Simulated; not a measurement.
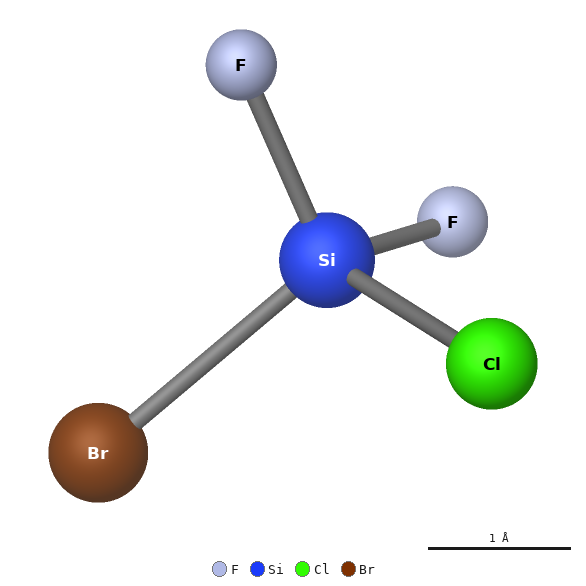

The picture shows the input geometry.

Input file:

```yaml
crystal:
  periodic: [false, false, false]
  atoms:
    - {symbol: F, position_ang: [1.306498, -0.989616, 0.151684]}
    - {symbol: Si, position_ang: [0.026241, -0.082368, 0.061328]}
    - {symbol: F, position_ang: [-0.678776, -0.115039, 1.465680]}
    - {symbol: Cl, position_ang: [-1.221416, -0.841401, -1.318513]}
    - {symbol: Br, position_ang: [0.617353, 1.954924, -0.401580]}
basis:
  gaussian: {orbitals: "6-31G*"}
magnetization: {spin_polarized: true, initial_magnetization: 0}
hamiltonian: {xc: {name: BLYP}, dispersion: d4}
md: {timestep: 2 fs, n_steps: 20, ensemble: nvt_nose_hoover, temperature: 1000, initial_velocities: maxwell_boltzmann, seed: 464}
```

Command:

```sh
dft run in.yaml --threads 4 --pin off --events-out ev --progress --plain --max-ram 10444MiB
```

Output (its end):

```
mean field -95876.79652213 eV, -3523.4072845614 hartree, gradient 1.3e-5 eV, S^2 0.000000; 1 other end points of the search recorded, 0 dependent functions left out
the calculation of the forces begins
reference -95876.79683333 eV, -3523.4072959977 hartree; 42, 42 occupied and 61, 61 virtual orbitals, 1035 factors
md step    19: t =    38.00 fs  T =   399.5 K  F+E_penalty+E_count = -95877.18136045 eV  E_kin = 0.154919 eV  conserved = -95877.03843924 eV  (28 SCF iters)
these checks for a lower state are left out or cut short: starts, cluster_reference, orbital_swaps, neighbouring_geometries, increment
1035 factors; their error is unknown
mean field -95876.75445513 eV, -3523.4057386278 hartree, gradient 6.3e-6 eV, S^2 0.000000; 0 other end points of the search recorded, 0 dependent functions left out
the calculation of the forces begins
reference -95876.75476657 eV, -3523.4057500731 hartree; 42, 42 occupied and 61, 61 virtual orbitals, 1035 factors
1035 factors; their error is unknown
mean field -95876.75445513 eV, -3523.4057386278 hartree, gradient 6.3e-6 eV, S^2 0.000000; 1 other end points of the search recorded, 0 dependent functions left out
the calculation of the forces begins
reference -95876.75476657 eV, -3523.4057500731 hartree; 42, 42 occupied and 61, 61 virtual orbitals, 1035 factors
md step    20: t =    40.00 fs  T =   294.4 K  F+E_penalty+E_count = -95877.13853350 eV  E_kin = 0.114178 eV  conserved = -95877.03727387 eV  (29 SCF iters)
Total energy: -95877.13884494 eV, -3523.4198646927 hartree
Atom 0 at     1.378297    -1.020046     0.152510 Å, force    -0.738501    -0.036347     0.377875 eV/Å
Atom 1 at     0.020618    -0.138350     0.188562 Å, force     0.837854     0.320328    -3.544452 eV/Å
Atom 2 at    -0.588751     0.018956     1.615023 Å, force    -0.881973    -0.566021     1.452327 eV/Å
Atom 3 at    -1.233907    -0.792856    -1.473106 Å, force     0.694993     0.118946     1.668399 eV/Å
Atom 4 at     0.586395     1.928439    -0.413419 Å, force     0.087626     0.163094     0.045851 eV/Å
Dipole moment:    -0.032925    -0.053571     0.156084 e Å
```

Self-consistency was reached.

Run time: the run behind this (5 atoms in its input) took 36 s (wall time) on 4 threads of Arm Neoverse V1. The host was shared, so the time is rough. The program was a development build.
